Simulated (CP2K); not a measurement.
# NEXAFS of 2-formylpyridine from linear-response TDDFT, part 2 of 2

Wanted: line positions and strengths at the C K edge of 2-formylpyridine.

CP2K 2026.2; core excitations of 2-formylpyridine by linear-response TDDFT with core-valence separation.

So far. Step 2 (Relaxing the start structure): The optimisation converged. Bond lengths (Å): O1–C2 1.225, C2–C3 1.492, C3–C4 1.401, C3–N8 1.351, C4–C5 1.393, C5–C6 1.397, C6–C7 1.401, C7–N8 1.341, C–H 1.090 to 1.115.

**4. GW2X correction, C K edge**

Level of this step: core excitations by linear-response TDDFT with core-valence separation, all-electron GAPW, PBEh(45%), GW2X correction of the core level (CP2K).

Changed: GW2X switched on. The orbitals of the earlier run with this functional and basis are copied in, so most of the SCF is skipped.

The input, run.inp:

```
&GLOBAL
  PROJECT mol
  RUN_TYPE ENERGY
  PRINT_LEVEL LOW
  PREFERRED_DIAG_LIBRARY SCALAPACK
&END GLOBAL
&FORCE_EVAL
  &DFT
    BASIS_SET_FILE_NAME EMSL_BASIS_SETS
    POTENTIAL_FILE_NAME POTENTIAL
    AUTO_BASIS RI_XAS MEDIUM
    CHARGE 0
    &MGRID
      CUTOFF 300
      REL_CUTOFF 50
      NGRIDS 5
    &END MGRID
    &QS
      METHOD GAPW
    &END QS
    &POISSON
      PERIODIC NONE
      PSOLVER WAVELET
    &END POISSON
    &SCF
      SCF_GUESS RESTART
      EPS_SCF 1.0E-07
      MAX_SCF 60
    &END SCF
    &XC
      &XC_FUNCTIONAL
        &HYB_GGA_XC_PBEH
          _BETA 0.45
        &END HYB_GGA_XC_PBEH
      &END XC_FUNCTIONAL
      &HF
        FRACTION 0.45
        &MEMORY
          MAX_MEMORY 4800
        &END MEMORY
      &END HF
    &END XC
    &XAS_TDP
      &DONOR_STATES
        DEFINE_EXCITED BY_INDEX
        ATOM_LIST 2 3 4 5 6 7
        STATE_TYPES 1s 1s 1s 1s 1s 1s
        N_SEARCH 8
        LOCALIZE
      &END DONOR_STATES
      TAMM_DANCOFF T
      N_EXCITED 30
      GRID C 150 200
      &KERNEL
        RI_REGION 3
        &XC_FUNCTIONAL
          &HYB_GGA_XC_PBEH
            _BETA 0.45
          &END HYB_GGA_XC_PBEH
        &END XC_FUNCTIONAL
        &EXACT_EXCHANGE
          FRACTION 0.45
        &END EXACT_EXCHANGE
      &END KERNEL
      &GW2X
      &END GW2X
    &END XAS_TDP
    &LOCALIZE
    &END LOCALIZE
  &END DFT
  &SUBSYS
    &CELL
      ABC 14 14 14
      PERIODIC NONE
    &END CELL
    &TOPOLOGY
      &CENTER_COORDINATES
      &END CENTER_COORDINATES
    &END TOPOLOGY
    &COORD
      O     3.043900    0.380307   -0.900883
      C     2.275103   -0.486813   -0.502943
      C     0.842104   -0.246886   -0.162754
      C     0.272203    1.026823   -0.291527
      C    -1.074183    1.187355    0.027582
      C    -1.794778    0.070905    0.459519
      C    -1.135111   -1.160527    0.560063
      N     0.160433   -1.333687    0.260740
      H     2.595235   -1.546262   -0.365427
      H     0.895136    1.851402   -0.637376
      H    -1.555618    2.161203   -0.058635
      H    -2.850911    0.146722    0.716722
      H    -1.673512   -2.050539    0.894921
    &END COORD
    &KIND O
      BASIS_SET aug-cc-pVDZ
      POTENTIAL ALL
    &END KIND
    &KIND C
      BASIS_SET aug-cc-pVDZ
      POTENTIAL ALL
    &END KIND
    &KIND N
      BASIS_SET aug-cc-pVDZ
      POTENTIAL ALL
    &END KIND
    &KIND H
      BASIS_SET aug-cc-pVDZ
      POTENTIAL ALL
    &END KIND
  &END SUBSYS
&END FORCE_EVAL
```

Launch:

```sh
$ OMP_NUM_THREADS=2 cp2k.psmp -i run.inp -o run.out
```

Numbers of over 12 decimals in the logs are rounded to 6 here.

What it wrote:

```text
 [... SCF ...]
 Total energy:                                              -361.257742
 [...]
  # Start of calculations for donor state of type 1s for atom   5 of kind C
    The following localized MO(s) have been associated with the donor state(s)
    based on the overlap with the components of a minimal STO basis:
                                             Spin   MO index     overlap(sum)
                                                1          6          0.97740
    The next best overlap for spin 1 is 0.00000 for MO with index    1
    Mulliken population analysis retricted to the associated MO(s) yields:
                                                  Spin  MO index     charge
                                                     1         6      0.976
    - GW2X correction for donor MO with spin  1 and MO index    6:
                             iteration                convergence (eV)
                                     1                       11.083452
                                     2                        2.103542
                                     3                        0.029204
                                     4                        0.000005
      Final GW2X shift for this donor MO (eV):   5.889536
    Calculations done:
    First singlet XAS excitation energy (eV):                287.058990
    Ionization potentials for XPS (GW2X):                    293.008455
  # Start of calculations for donor state of type 1s for atom   7 of kind C
    The following localized MO(s) have been associated with the donor state(s)
    based on the overlap with the components of a minimal STO basis:
                                             Spin   MO index     overlap(sum)
                                                1          5          0.98545
    The next best overlap for spin 1 is 0.00000 for MO with index    1
    Mulliken population analysis retricted to the associated MO(s) yields:
                                                  Spin  MO index     charge
                                                     1         5      0.985
    - GW2X correction for donor MO with spin  1 and MO index    5:
                             iteration                convergence (eV)
[...]
Final GW2X shift for this donor MO (eV):   5.767646
    Calculations done:
    First singlet XAS excitation energy (eV):                287.514138
    Ionization potentials for XPS (GW2X):                    293.294820
  # Computing the RI 3-center Exchange integrals for batch    2(/   3) of 2 atoms of kind: C
  # Start of calculations for donor state of type 1s for atom   4 of kind C
    The following localized MO(s) have been associated with the donor state(s)
    based on the overlap with the components of a minimal STO basis:
                                             Spin   MO index     overlap(sum)
[...]
The following localized MO(s) have been associated with the donor state(s)
    based on the overlap with the components of a minimal STO basis:
                                             Spin   MO index     overlap(sum)
[...]
The next best overlap for spin 1 is 0.00000 for MO with index    1
    Mulliken population analysis retricted to the associated MO(s) yields:
                                                  Spin  MO index     charge
[...]
- GW2X correction for donor MO with spin  1 and MO index    7:
                             iteration                convergence (eV)
[...]
Final GW2X shift for this donor MO (eV):   5.733583
    Calculations done:
    First singlet XAS excitation energy (eV):                286.763069
    Ionization potentials for XPS (GW2X):                    292.673773
  # Computing the RI 3-center Exchange integrals for batch    3(/   3) of 2 atoms of kind: C
  # Start of calculations for donor state of type 1s for atom   2 of kind C
    The following localized MO(s) have been associated with the donor state(s)
    based on the overlap with the components of a minimal STO basis:
                                             Spin   MO index     overlap(sum)
[...]
The next best overlap for spin 1 is 0.00000 for MO with index    1
    Mulliken population analysis retricted to the associated MO(s) yields:
                                                  Spin  MO index     charge
[...]
- GW2X correction for donor MO with spin  1 and MO index    3:
                             iteration                convergence (eV)
[...]
Final GW2X shift for this donor MO (eV):   6.709219
    Calculations done:
    First singlet XAS excitation energy (eV):                288.000130
    Ionization potentials for XPS (GW2X):                    295.360009
  # Start of calculations for donor state of type 1s for atom   3 of kind C
    The following localized MO(s) have been associated with the donor state(s)
    based on the overlap with the components of a minimal STO basis:
                                             Spin   MO index     overlap(sum)
                                                1          4          0.98273
    The next best overlap for spin 1 is 0.00000 for MO with index    1
    Mulliken population analysis retricted to the associated MO(s) yields:
                                                  Spin  MO index     charge
                                                     1         4      0.982
    - GW2X correction for donor MO with spin  1 and MO index    4:
                             iteration                convergence (eV)
[...]
3                        0.030698
                                     4                        0.000005
      Final GW2X shift for this donor MO (eV):   5.500919
    Calculations done:
    First singlet XAS excitation energy (eV):                286.947742
    Ionization potentials for XPS (GW2X):                    293.073009
  !===========================================================================!
  !     End of TDDFPT driven X-rays absorption spectroscopy calculations      !
  !===========================================================================!
 ENERGY| Total FORCE_EVAL ( QS ) energy [hartree]           -359.447881
```

The job ended after 70 s (2 threads of Arm Neoverse V1, shared host; peak memory 3.1 GiB).

The closing ENERGY line (-359.448 Ha) differs from the SCF total energy (-361.258 Ha); it is printed after the GW2X step and isn't used here.

Against PBEh(45%) in aug-cc-pVDZ, the leading lines move by +6.71 eV (C2, to 288.00), +5.50 eV (C3, to 286.95), +5.75 eV (C4, to 286.66), +5.89 eV (C5, to 287.06), +5.73 eV (C6, to 286.76) and +5.76 eV (C7, to 287.51).

| atom | GW2X shift (eV) | core ionisation energy (eV) | leading line (eV) | term value (eV) |
| --- | --- | --- | --- | --- |
| C2 | 6.71 | 295.36 | 288.00 | 7.36 |
| C3 | 5.50 | 293.07 | 286.95 | 6.12 |
| C4 | 5.75 | 292.61 | 286.66 | 5.95 |
| C5 | 5.89 | 293.01 | 287.06 | 5.95 |
| C6 | 5.73 | 292.67 | 286.76 | 5.91 |
| C7 | 5.77 | 293.29 | 287.51 | 5.78 |

**5. Another basis, C K edge**

Changed: basis from aug-cc-pVDZ to aug-pc-1.

The input, run.inp:

```
&GLOBAL
  PROJECT mol
  RUN_TYPE ENERGY
  PRINT_LEVEL LOW
  PREFERRED_DIAG_LIBRARY SCALAPACK
&END GLOBAL
&FORCE_EVAL
  &DFT
    BASIS_SET_FILE_NAME EMSL_BASIS_SETS
    POTENTIAL_FILE_NAME POTENTIAL
    AUTO_BASIS RI_XAS MEDIUM
    CHARGE 0
    &MGRID
      CUTOFF 300
      REL_CUTOFF 50
      NGRIDS 5
    &END MGRID
    &QS
      METHOD GAPW
    &END QS
    &POISSON
      PERIODIC NONE
      PSOLVER WAVELET
    &END POISSON
    &SCF
      SCF_GUESS ATOMIC
      EPS_SCF 1.0E-07
      MAX_SCF 60
    &END SCF
    &XC
      &XC_FUNCTIONAL
        &HYB_GGA_XC_PBEH
          _BETA 0.45
        &END HYB_GGA_XC_PBEH
      &END XC_FUNCTIONAL
      &HF
        FRACTION 0.45
        &MEMORY
          MAX_MEMORY 4800
        &END MEMORY
      &END HF
    &END XC
    &XAS_TDP
      &DONOR_STATES
        DEFINE_EXCITED BY_INDEX
        ATOM_LIST 2 3 4 5 6 7
        STATE_TYPES 1s 1s 1s 1s 1s 1s
        N_SEARCH 8
        LOCALIZE
      &END DONOR_STATES
      TAMM_DANCOFF T
      N_EXCITED 30
      GRID C 150 200
      &KERNEL
        RI_REGION 3
        &XC_FUNCTIONAL
          &HYB_GGA_XC_PBEH
            _BETA 0.45
          &END HYB_GGA_XC_PBEH
        &END XC_FUNCTIONAL
        &EXACT_EXCHANGE
          FRACTION 0.45
        &END EXACT_EXCHANGE
      &END KERNEL
    &END XAS_TDP
    &LOCALIZE
    &END LOCALIZE
  &END DFT
  &SUBSYS
    &CELL
      ABC 14 14 14
      PERIODIC NONE
    &END CELL
    &TOPOLOGY
      &CENTER_COORDINATES
      &END CENTER_COORDINATES
    &END TOPOLOGY
    &COORD
      O     3.043900    0.380307   -0.900883
      C     2.275103   -0.486813   -0.502943
      C     0.842104   -0.246886   -0.162754
      C     0.272203    1.026823   -0.291527
      C    -1.074183    1.187355    0.027582
      C    -1.794778    0.070905    0.459519
      C    -1.135111   -1.160527    0.560063
      N     0.160433   -1.333687    0.260740
      H     2.595235   -1.546262   -0.365427
      H     0.895136    1.851402   -0.637376
      H    -1.555618    2.161203   -0.058635
      H    -2.850911    0.146722    0.716722
      H    -1.673512   -2.050539    0.894921
    &END COORD
    &KIND O
      BASIS_SET aug-pc-1
      POTENTIAL ALL
    &END KIND
    &KIND C
      BASIS_SET aug-pc-1
      POTENTIAL ALL
    &END KIND
    &KIND N
      BASIS_SET aug-pc-1
      POTENTIAL ALL
    &END KIND
    &KIND H
      BASIS_SET aug-pc-1
      POTENTIAL ALL
    &END KIND
  &END SUBSYS
&END FORCE_EVAL
```

What it wrote:

```text
 [... SCF ...]
 Total energy:                                              -361.154301
 [...]
  # Start of calculations for donor state of type 1s for atom   5 of kind C
    The following localized MO(s) have been associated with the donor state(s)
    based on the overlap with the components of a minimal STO basis:
                                             Spin   MO index     overlap(sum)
                                                1          6          0.98585
[...]
Mulliken population analysis retricted to the associated MO(s) yields:
                                                  Spin  MO index     charge
                                                     1         4      0.988
    Calculations done:
    First singlet XAS excitation energy (eV):                281.174434
  !===========================================================================!
  !     End of TDDFPT driven X-rays absorption spectroscopy calculations      !
  !===========================================================================!
 ENERGY| Total FORCE_EVAL ( QS ) energy [hartree]           -361.154301
```

Wall time 2.6 min (2 threads); peak memory 2.9 GiB; 4.7 min of CPU time.

Against PBEh(45%) in aug-cc-pVDZ, the leading lines move by -0.22 eV (C2, to 281.07), -0.28 eV (C3, to 281.17), -0.24 eV (C4, to 280.67), -0.25 eV (C5, to 280.92), -0.26 eV (C6, to 280.77) and -0.27 eV (C7, to 281.48); the strength of C2's goes from 0.0609 to 0.0641.

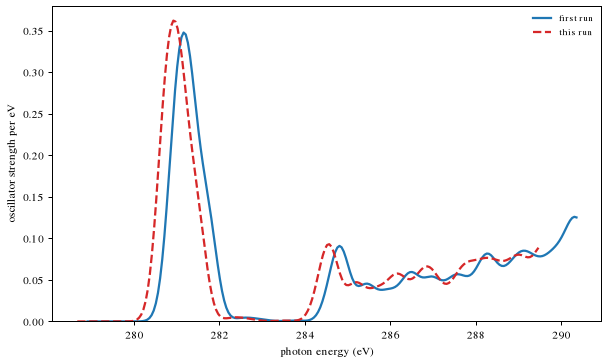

This run beside the first.

**6. Full TDDFT, C K edge**

Changed: the Tamm–Dancoff approximation dropped. The orbitals of the earlier run with this functional and basis are copied in, so most of the SCF is skipped.

The input, run.inp:

```
&GLOBAL
  PROJECT mol
  RUN_TYPE ENERGY
  PRINT_LEVEL LOW
  PREFERRED_DIAG_LIBRARY SCALAPACK
&END GLOBAL
&FORCE_EVAL
  &DFT
    BASIS_SET_FILE_NAME EMSL_BASIS_SETS
    POTENTIAL_FILE_NAME POTENTIAL
    AUTO_BASIS RI_XAS MEDIUM
    CHARGE 0
    &MGRID
      CUTOFF 300
      REL_CUTOFF 50
      NGRIDS 5
    &END MGRID
    &QS
      METHOD GAPW
    &END QS
    &POISSON
      PERIODIC NONE
      PSOLVER WAVELET
    &END POISSON
    &SCF
      SCF_GUESS RESTART
      EPS_SCF 1.0E-07
      MAX_SCF 60
    &END SCF
    &XC
      &XC_FUNCTIONAL
        &HYB_GGA_XC_PBEH
          _BETA 0.45
        &END HYB_GGA_XC_PBEH
      &END XC_FUNCTIONAL
      &HF
        FRACTION 0.45
        &MEMORY
          MAX_MEMORY 4800
        &END MEMORY
      &END HF
    &END XC
    &XAS_TDP
      &DONOR_STATES
        DEFINE_EXCITED BY_INDEX
        ATOM_LIST 2 3 4 5 6 7
        STATE_TYPES 1s 1s 1s 1s 1s 1s
        N_SEARCH 8
        LOCALIZE
      &END DONOR_STATES
      TAMM_DANCOFF F
      N_EXCITED 30
      GRID C 150 200
      &KERNEL
        RI_REGION 3
        &XC_FUNCTIONAL
          &HYB_GGA_XC_PBEH
            _BETA 0.45
          &END HYB_GGA_XC_PBEH
        &END XC_FUNCTIONAL
        &EXACT_EXCHANGE
          FRACTION 0.45
        &END EXACT_EXCHANGE
      &END KERNEL
    &END XAS_TDP
    &LOCALIZE
    &END LOCALIZE
  &END DFT
  &SUBSYS
    &CELL
      ABC 14 14 14
      PERIODIC NONE
    &END CELL
    &TOPOLOGY
      &CENTER_COORDINATES
      &END CENTER_COORDINATES
    &END TOPOLOGY
    &COORD
      O     3.043900    0.380307   -0.900883
      C     2.275103   -0.486813   -0.502943
      C     0.842104   -0.246886   -0.162754
      C     0.272203    1.026823   -0.291527
      C    -1.074183    1.187355    0.027582
      C    -1.794778    0.070905    0.459519
      C    -1.135111   -1.160527    0.560063
      N     0.160433   -1.333687    0.260740
      H     2.595235   -1.546262   -0.365427
      H     0.895136    1.851402   -0.637376
      H    -1.555618    2.161203   -0.058635
      H    -2.850911    0.146722    0.716722
      H    -1.673512   -2.050539    0.894921
    &END COORD
    &KIND O
      BASIS_SET aug-cc-pVDZ
      POTENTIAL ALL
    &END KIND
    &KIND C
      BASIS_SET aug-cc-pVDZ
      POTENTIAL ALL
    &END KIND
    &KIND N
      BASIS_SET aug-cc-pVDZ
      POTENTIAL ALL
    &END KIND
    &KIND H
      BASIS_SET aug-cc-pVDZ
      POTENTIAL ALL
    &END KIND
  &END SUBSYS
&END FORCE_EVAL
```

What it wrote:

```text
 [... SCF ...]
 Total energy:                                              -361.257742
 [...]
  # Start of calculations for donor state of type 1s for atom   5 of kind C
    The following localized MO(s) have been associated with the donor state(s)
    based on the overlap with the components of a minimal STO basis:
                                             Spin   MO index     overlap(sum)
                                                1          6          0.97740
[...]
Mulliken population analysis retricted to the associated MO(s) yields:
                                                  Spin  MO index     charge
                                                     1         4      0.982
    Calculations done:
    First singlet XAS excitation energy (eV):                281.446235
  !===========================================================================!
  !     End of TDDFPT driven X-rays absorption spectroscopy calculations      !
  !===========================================================================!
 ENERGY| Total FORCE_EVAL ( QS ) energy [hartree]           -361.257742
```

Elapsed: 67 s, on 2 threads; peak memory 2.9 GiB; 2 min of CPU time.

Against PBEh(45%) in aug-cc-pVDZ, the leading lines stay where they were.

**7. The C K edge level by level**

| level | exact exchange (%) | C2 (eV) | C3 (eV) | C4 (eV) | C5 (eV) | C6 (eV) | C7 (eV) |
| --- | --- | --- | --- | --- | --- | --- | --- |
| PBEh(45%) | 45 | 281.29 | 281.45 | 280.91 | 281.17 | 281.03 | 281.75 |
| PBEh(45%) + GW2X | 45 | 288.00 | 286.95 | 286.66 | 287.06 | 286.76 | 287.51 |

Leading lines.

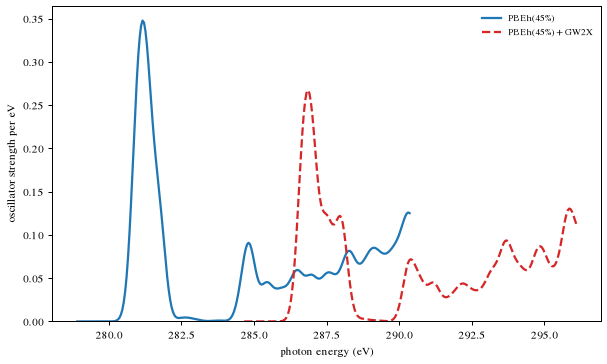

The spectrum at each level.

**8. Outcome**

- C 1s ionisation energy, PBEh(45%) + GW2X: C2 295.36, C3 293.07, C4 292.61, C5 293.01, C6 292.67 and C7 293.29 eV
- C K edge, leading lines, PBEh(45%) + GW2X: C2 288.00 eV, C3 286.95 eV, C4 286.66 eV, C5 287.06 eV, C6 286.76 eV and C7 287.51 eV

At PBEh(45%) + GW2X the leading lines run from C4 (bonded to 2 C and H) to C2 (bonded to C, O and H) over 1.34 eV. Not shown: BHandHLYP at the C K edge, which gave a spurious low root or one that runs against the share of exact exchange. Lines are vertical, at one geometry, with no vibrational structure. GW2X ionisation energies and lines can be off by 1 to 2 eV either way, and a good line position may hide errors that cancel. These values hold no scalar relativity, about 0.1 eV for C 1s. Rydberg lines, and the discretised continuum above threshold, depend on the basis and the box.

[Banner, clock and machine lines of the logs are left out without a mark of their own.]

[Logs are printed without paths, hosts, clocks, repeated set-up lines and the standing remarks that a program may print on its own settings, such as how far it seeks lower states.]

[Hosts, paths, dates, database ids (printed as entryN), source tags and the programs' standing remarks are cut or masked in the printed files.]
